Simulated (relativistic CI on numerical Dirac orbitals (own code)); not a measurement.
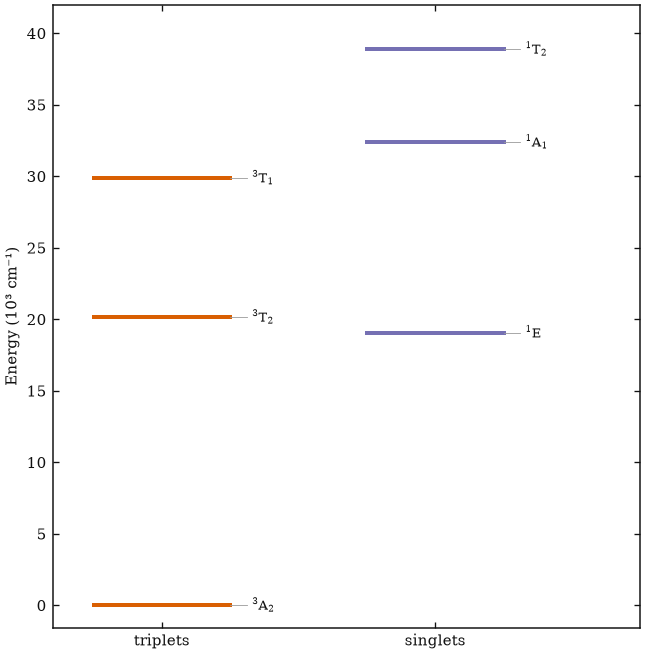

Terms of a d⁸ ion in a cubic field. Parametric ligand-field model of a d shell (Racah B and C, crystal field, no spin-orbit coupling), computed by exact diagonalisation.

> Which cubic field and Racah parameters give this ladder?

Octahedral, |10Dq| = 20,140 cm⁻¹, B = 1,060 cm⁻¹, C = 5,440 cm⁻¹. The ground term is ³A₂, with 2.0 electrons in the e pair. Lowest spin-allowed bands: ³T₂ at 20,100 cm⁻¹ and ³T₁ at 29,900 cm⁻¹. Lowest spin-forbidden terms: ¹E at 19,000 cm⁻¹ and ¹A₁ at 32,400 cm⁻¹.
